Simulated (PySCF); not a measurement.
**C4H5FN2: a tour of settings**

Which settings matter for C4H5FN2 (`Cc1cnc(F)[nH]1`)?

The runs use PySCF 2.14.0, with density-fitted response routines of our own; the level of theory stands in each step. All values are computed, except where a source is named. Atoms are numbered from 0 throughout.

## 1. Starting geometry

12 atoms, charge 0, multiplicity 1; geometry from: GFN2-xTB.

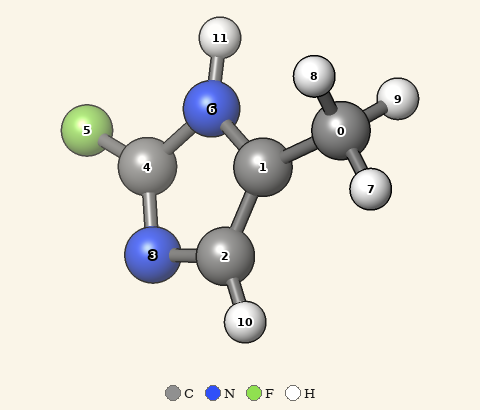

The starting geometry (carbon grey, nitrogen blue, fluorine green, hydrogen white), atoms numbered; sticks join atoms by distance.

## 2. Shielding tensors: LDA/6-31G

What the job is given:

```
{"job": {"kind": "nmr", "xc": "LDA", "basis": "6-31G", "pop": false, "grid": 1}, "charge": 0, "multiplicity": 1}
C     -1.706409    -0.335309     0.031953
C     -0.286736     0.088487    -0.049148
C      0.301621     1.258094    -0.431646
N      1.663211     1.173697    -0.333562
C      1.883405    -0.021810     0.098749
F      3.065871    -0.563036     0.349060
N      0.755879    -0.746348     0.297112
H     -2.345194     0.483563    -0.284879
H     -1.970673    -0.611078     1.053006
H     -1.893155    -1.194875    -0.612033
H     -0.157057     2.162644    -0.773273
H      0.690435    -1.694715     0.628634
```

Level: GIAO LDA/6-31G NMR shielding, non-relativistic, gas phase.

Command:

```console
$ OMP_NUM_THREADS=1 python probes_run.py task.json out
```

One launch serves the whole session: the jobs run in the order shown.

The program printed:

```text
final grid: 48624 points
cycle   1  E = -361.6145403453  dE =  1.311e+00  |g| = 7.004e-01  |ddm| = 3.743e+00
cycle   2  E = -361.2081818418  dE =  4.064e-01  |g| = 1.485e+00  |ddm| = 2.672e+00
cycle   3  E = -361.7155209081  dE = -5.073e-01  |g| = 3.108e-01  |ddm| = 1.946e+00
cycle   4  E = -361.7354390321  dE = -1.992e-02  |g| = 8.291e-02  |ddm| = 3.758e-01
cycle   5  E = -361.7365506262  dE = -1.112e-03  |g| = 4.387e-02  |ddm| = 1.403e-01
cycle   6  E = -361.7370505759  dE = -4.999e-04  |g| = 1.135e-02  |ddm| = 5.830e-02
cycle   7  E = -361.7370820820  dE = -3.151e-05  |g| = 2.416e-03  |ddm| = 1.460e-02
cycle   8  E = -361.7370833439  dE = -1.262e-06  |g| = 9.213e-04  |ddm| = 3.504e-03
cycle   9  E = -361.7370835261  dE = -1.823e-07  |g| = 2.142e-04  |ddm| = 1.034e-03
cycle  10  E = -361.7370835350  dE = -8.844e-09  |g| = 7.365e-05  |ddm| = 2.495e-04
cycle  11  E = -361.7370835363  dE = -1.312e-09  |g| = 9.188e-06  |ddm| = 1.064e-04
cycle  12  E = -361.7370835363  dE = -2.012e-11  |g| = 4.714e-06  |ddm| = 1.729e-05
converged SCF energy = -361.7370835363

GIAO shielding tensors (ppm)
atom      isotropic    diamagn.    paramagn.     s11        s22        s33       span
  0 C      187.881     250.502     -62.621    176.576    183.268    203.799     27.223
  1 C       80.689     249.300    -168.611     17.313     89.401    135.352    118.039
  2 C       81.474     259.693    -178.219     26.146     80.416    137.859    111.713
  3 N       28.959     334.699    -305.740   -161.402     16.856    231.423    392.825
  4 C       54.394     257.512    -203.117     -2.480     64.266    101.397    103.877
  5 F      292.957     464.753    -171.796    179.979    339.757    359.135    179.156
  6 N      125.958     334.581    -208.623     65.315    142.305    170.254    104.939
  7 H       30.358      29.398       0.960     25.772     29.330     35.973     10.201
  8 H       30.256      29.501       0.754     25.484     28.381     36.902     11.418
  9 H       30.254      29.486       0.768     25.496     28.360     36.906     11.410
 10 H       26.162      30.406      -4.244     23.310     26.438     28.737      5.428
 11 H       25.773      32.273      -6.500     21.238     24.860     31.220      9.981
```

Run time: 8 s. Hardware: 1 thread of Arm Neoverse V2, shared host; peak memory 0.35 GiB.

The references, computed at this level on geometries of the same kind, shield at (ppm): 1H TMS 32.51, 13C TMS 198.3, 19F CFCl3 132.3, 15N NH3 266.9. Their shielding less the atom's gives the shift. The references are single molecules in the gas phase, so shifts against H2O, NH3, PH3, H3PO4 or CFCl3 are not on the usual liquid scales and can be off by tens of ppm. Atoms listed in one row are averaged.

```
     atoms                                          environment  σ (ppm)  δ (ppm)
        C4                     aromatic carbon bearing fluorine     54.4    144.0
        C1  substituted aromatic carbon next to a ring nitrogen     80.7    117.7
        C2                  aromatic CH next to a ring nitrogen     81.5    116.9
        C0                    methyl carbon on an aromatic ring    187.9     10.5
       H11             hydrogen on a pyrrole-type ring nitrogen    25.77     6.74
       H10   hydrogen on an aromatic CH next to a ring nitrogen    26.16     6.35
H7, H8, H9      hydrogen on a methyl carbon on an aromatic ring    30.29     2.22
        N3                   pyridine-type nitrogen of an azole     29.0    238.0
        N6                           pyrrole-type ring nitrogen    126.0    141.0
        F5                                        aryl fluorine    293.0   -160.7
```

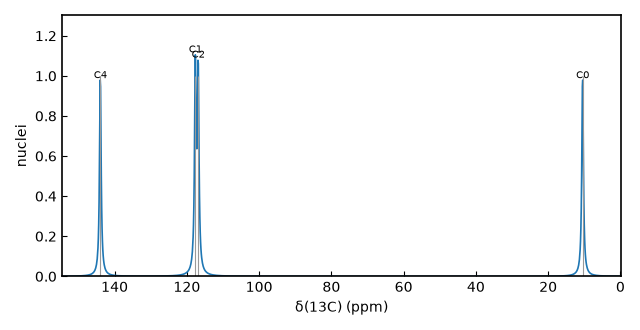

13C lines at the computed shifts, without couplings. Lines are broadened to a width of 0.53 ppm (Lorentzian).

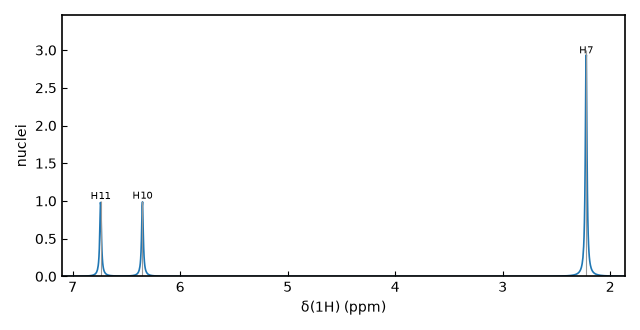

1H lines at the computed shifts, without couplings. Lines are broadened to a width of 0.02 ppm (Lorentzian).

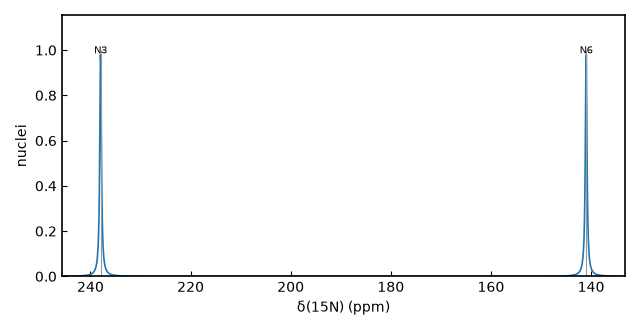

15N lines at the computed shifts, without couplings. Lines are broadened to a width of 0.39 ppm (Lorentzian).

Ring of atoms C1, C2, N3, C4, N6: NICS(0) -10.7, NICS(1) -9.3, NICS(1)zz -22.2 ppm (means of both faces).

The fields below are evaluated on a grid from the run's orbitals.

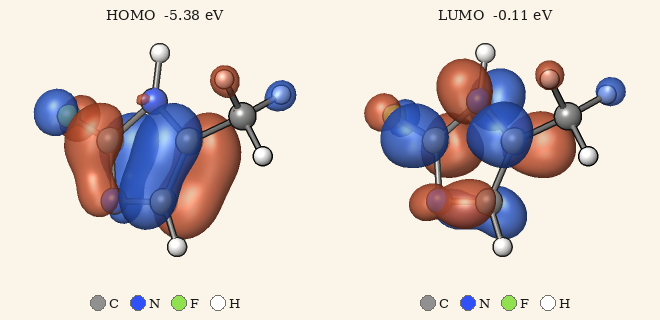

Frontier orbitals at LDA/6-31G; each surface holds 70 % of the orbital's density, blue and red mark the sign.

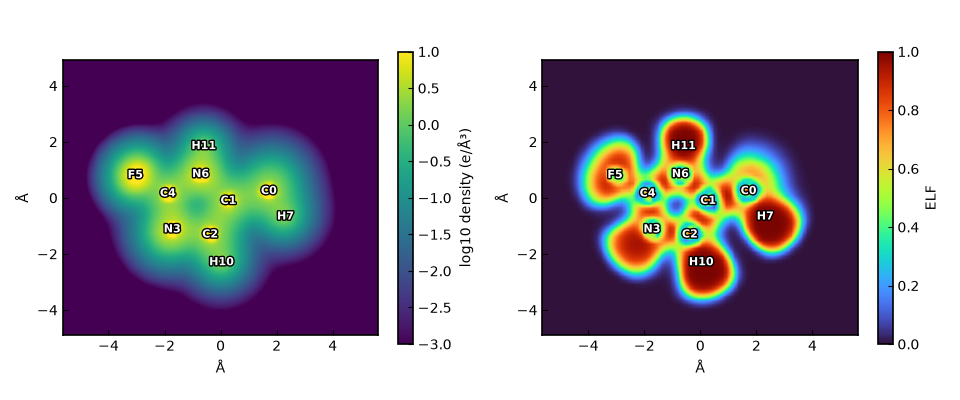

Density (left) and ELF (right) in a plane through or near 10 of the atoms.

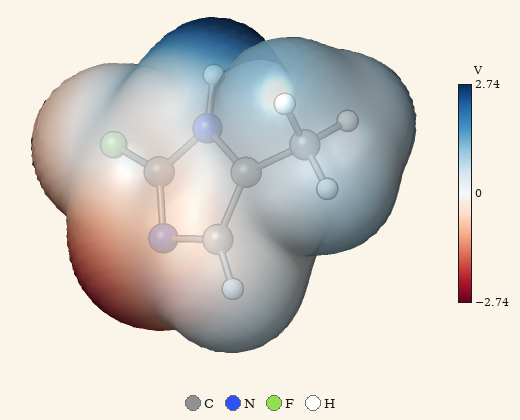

The potential that a unit positive charge feels on the 0.002 e/bohr³ surface, from -2.28 V near N3 to 2.74 V near H11.

## 3. Nuclear shieldings: wB97X/pcseg-1

Same as in step 2 but for these lines:

```diff
@@ -1,2 +1,2 @@
-{"job": {"kind": "nmr", "xc": "LDA", "basis": "6-31G", "pop": false, "grid": 1}, "charge": 0, "multiplicity": 1}
+{"job": {"kind": "nmr", "xc": "wB97X", "basis": "pcseg-1", "pop": false, "scf": {"damp": 0.2}}, "charge": 0, "multiplicity": 1}
 C     -1.706409    -0.335309     0.031953
```

Level: GIAO wB97X/pcseg-1 NMR shielding, non-relativistic, gas phase.

The program printed:

```text
damping 0.20 in the first 6 cycles
final grid: 105280 points
cycle   1  E = -364.5151620704  dE =  1.773e+00  |g| = 6.372e-01  |ddm| = 3.650e+00
cycle   2  E = -364.5696900240  dE = -5.453e-02  |g| = 4.625e-01  |ddm| = 8.689e-01
cycle   3  E = -364.5890845051  dE = -1.939e-02  |g| = 3.350e-01  |ddm| = 5.639e-01
cycle   4  E = -364.5986984901  dE = -9.614e-03  |g| = 2.567e-01  |ddm| = 4.251e-01
cycle   5  E = -364.6040190695  dE = -5.321e-03  |g| = 1.958e-01  |ddm| = 3.298e-01
cycle   6  E = -364.5999965034  dE =  4.023e-03  |g| = 2.405e-01  |ddm| = 3.215e-01
cycle   7  E = -364.5939854220  dE =  6.011e-03  |g| = 2.943e-01  |ddm| = 3.974e-01
cycle   8  E = -364.6118339020  dE = -1.785e-02  |g| = 7.780e-03  |ddm| = 2.196e-01
cycle   9  E = -364.6118447541  dE = -1.085e-05  |g| = 2.166e-03  |ddm| = 6.570e-03
cycle  10  E = -364.6118458857  dE = -1.132e-06  |g| = 4.810e-04  |ddm| = 2.322e-03
cycle  11  E = -364.6118459592  dE = -7.352e-08  |g| = 1.609e-04  |ddm| = 5.436e-04
cycle  12  E = -364.6118459863  dE = -2.714e-08  |g| = 6.216e-05  |ddm| = 5.623e-04
cycle  13  E = -364.6118459886  dE = -2.217e-09  |g| = 1.989e-05  |ddm| = 1.594e-04
cycle  14  E = -364.6118459887  dE = -1.623e-10  |g| = 5.402e-06  |ddm| = 3.842e-05
converged SCF energy = -364.6118459887

GIAO shielding tensors (ppm)
atom      isotropic    diamagn.    paramagn.     s11        s22        s33       span
  0 C      186.932     243.724     -56.791    178.121    179.695    202.982     24.860
  1 C       72.270     259.492    -187.222     -7.886     86.765    137.932    145.818
  2 C       73.500     253.752    -180.251     -1.133     80.588    141.045    142.178
  3 N       31.022     336.030    -305.008   -154.070     11.908    235.227    389.297
  4 C       44.032     252.110    -208.079    -27.971     67.655     92.411    120.383
  5 F      311.704     470.062    -158.359    213.283    356.251    365.577    152.294
  6 N      126.345     332.242    -205.897     60.875    143.534    174.625    113.750
  7 H       29.586      28.464       1.121     24.827     28.287     35.644     10.818
  8 H       29.712      28.302       1.410     24.894     27.821     36.423     11.529
  9 H       29.710      28.283       1.427     24.904     27.799     36.426     11.522
 10 H       25.321      32.248      -6.927     22.254     25.675     28.034      5.780
 11 H       24.824      33.971      -9.146     19.428     25.425     29.619     10.191
```

Run time: 11 s. Hardware: 1 thread of Arm Neoverse V2, shared host; peak memory 0.67 GiB.

This run: δ C4 155.4, C1 127.1, C2 125.9, C0 12.5, H11 7.14, H10 6.65 ppm.

## 4. TDDFT and polarisability: wB97X/def2-SVP

Same as in step 3 but for these lines:

```diff
@@ -1,2 +1,2 @@
-{"job": {"kind": "nmr", "xc": "wB97X", "basis": "pcseg-1", "pop": false, "scf": {"damp": 0.2}}, "charge": 0, "multiplicity": 1}
+{"job": {"kind": "uv", "xc": "wB97X", "basis": "def2-SVP", "nstates": 25, "ntriplets": 0, "tda": true}, "charge": 0, "multiplicity": 1}
 C     -1.706409    -0.335309     0.031953
```

With the program's defaults for keys left out, this is: TDA wB97X/def2-SVP, vertical, gas phase, core orbitals frozen in the response.

The program printed:

```text
coarse grid: 10656 points
cycle   1  E = -364.2648565347  dE =  1.716e+00  |g| = 6.672e-01  |ddm| = 3.810e+00
cycle   2  E = -364.2727027235  dE = -7.846e-03  |g| = 7.104e-01  |ddm| = 1.136e+00
cycle   3  E = -364.3670434751  dE = -9.434e-02  |g| = 5.810e-02  |ddm| = 5.818e-01
cycle   4  E = -364.3677368522  dE = -6.934e-04  |g| = 3.579e-02  |ddm| = 9.024e-02
cycle   5  E = -364.3680239496  dE = -2.871e-04  |g| = 8.699e-03  |ddm| = 4.144e-02
cycle   6  E = -364.3680462312  dE = -2.228e-05  |g| = 2.476e-03  |ddm| = 1.396e-02
cycle   7  E = -364.3680483166  dE = -2.085e-06  |g| = 1.047e-03  |ddm| = 4.643e-03
final grid: 105280 points
cycle   8  E = -364.4176845988  dE = -6.097e-05  |g| = 7.990e-03  |ddm| = 3.325e-02
cycle   9  E = -364.4176850364  dE = -4.376e-07  |g| = 8.152e-03  |ddm| = 1.195e-02
cycle  10  E = -364.4176964410  dE = -1.140e-05  |g| = 3.921e-04  |ddm| = 5.575e-03
cycle  11  E = -364.4176964745  dE = -3.348e-08  |g| = 2.697e-04  |ddm| = 7.462e-04
cycle  12  E = -364.4176964898  dE = -1.534e-08  |g| = 4.620e-05  |ddm| = 2.468e-04
cycle  13  E = -364.4176964906  dE = -7.744e-10  |g| = 2.306e-05  |ddm| = 8.322e-05
converged SCF energy = -364.4176964906

Static polarisability (au): isotropic 48.751, principal 31.049 53.984 61.221

Singlet excitations
state   eV       nm        f      main configurations
  1   7.2812    170.3   0.34309   H->L 0.91
  2   7.6304    162.5   0.00143   H->L+1 0.93
  3   7.6716    161.6   0.00311   H-1->L 0.86, H-1->L+2 0.10
  4   7.8820    157.3   0.03102   H->L+2 0.65, H-2->L 0.30
  5   8.5105    145.7   0.00805   H-1->L+2 0.86, H-1->L 0.09
  6   8.6894    142.7   0.00211   H->L+3 0.86
  7   8.8887    139.5   0.00590   H->L+5 0.55, H->L+4 0.30
  8   9.1872    135.0   0.00497   H->L+4 0.61, H->L+5 0.21, H->L+7 0.11
  9   9.3719    132.3   0.00117   H-2->L+1 0.78, H-2->L+3 0.14
 10   9.4251    131.5   0.38528   H-2->L 0.58, H->L+2 0.22
 11  10.0157    123.8   0.05992   H-1->L+1 0.47, H-2->L+2 0.36
 12  10.0218    123.7   0.00027   H->L+7 0.73, H->L+5 0.18
 13  10.2703    120.7   0.17481   H-1->L+1 0.31, H->L+6 0.28, H-2->L+2 0.15
 14  10.4899    118.2   0.02253   H->L+6 0.59, H-1->L+5 0.17, H-2->L+2 0.10
 15  10.6408    116.5   0.00362   H-2->L+5 0.66, H-2->L+7 0.17, H-2->L+4 0.13
 16  10.8556    114.2   0.00089   H-3->L 0.88
 17  10.8700    114.1   0.11067   H-1->L+5 0.29, H-2->L+2 0.19, H-1->L+4 0.15
 18  11.2095    110.6   0.00694   H-2->L+3 0.76, H-2->L+1 0.14
 19  11.3774    109.0   0.00383   H-5->L 0.59, H-6->L 0.20
 20  11.3911    108.8   0.10986   H-1->L+3 0.62, H-1->L+4 0.09, H-1->L+5 0.09
 21  11.4163    108.6   0.06751   H-1->L+4 0.36, H-1->L+7 0.34, H-1->L+3 0.16
 22  11.5286    107.5   0.00019   H->L+8 0.44, H->L+9 0.40
 23  11.6410    106.5   0.00149   H-2->L+4 0.62, H-2->L+7 0.20
 24  11.7904    105.2   0.00076   H-3->L+2 0.52, H-8->L 0.13, H-6->L 0.10
 25  11.8740    104.4   0.03738   H-4->L 0.87
```

It took 14 s on 1 thread of Arm Neoverse V2, shared host; peak memory 0.62 GiB.

Frontier orbitals and where they lie:

```
orbital      eV                       atoms
 HOMO−3  -13.62   F5 29 %, C0 14 %, C2 10 %
 HOMO−2  -10.78   N3 39 %, N6 37 %, C2 17 %
 HOMO−1  -10.48     N3 74 %, C2 7 %, C4 7 %
   HOMO   -8.61   C1 32 %, C2 26 %, C4 20 %
   LUMO    3.24   C1 28 %, C4 21 %, C2 16 %
 LUMO+1    3.71  H11 47 %, H9 11 %, H8 11 %
 LUMO+2    4.59   N3 34 %, C4 25 %, C2 24 %
```

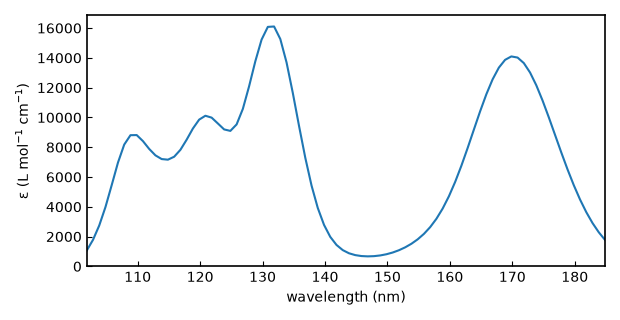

Absorption spectrum: each of the 25 states is a Gaussian band of 0.4 eV half-width at 1/e. Beyond the last state computed it falls off for lack of states.

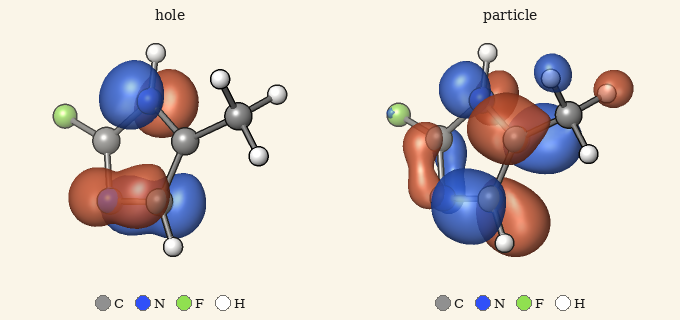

Leading natural transition orbitals of singlet state 10: the electron leaves the hole (left) for the particle orbital (right).

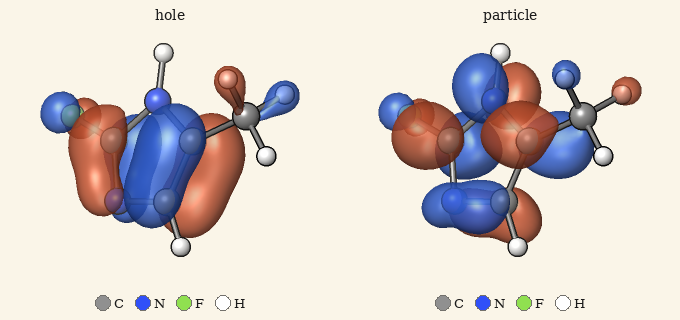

Leading natural transition orbitals of singlet state 1: the electron leaves the hole (left) for the particle orbital (right).

Ground-state properties from the same run:

```
           property  computed
  dipole moment (D)      4.35
polarisability (Å³)      7.22
 HOMO–LUMO gap (eV)     11.86
      −ε(HOMO) (eV)      8.61
```

(Part 1 of 2 ends here.)
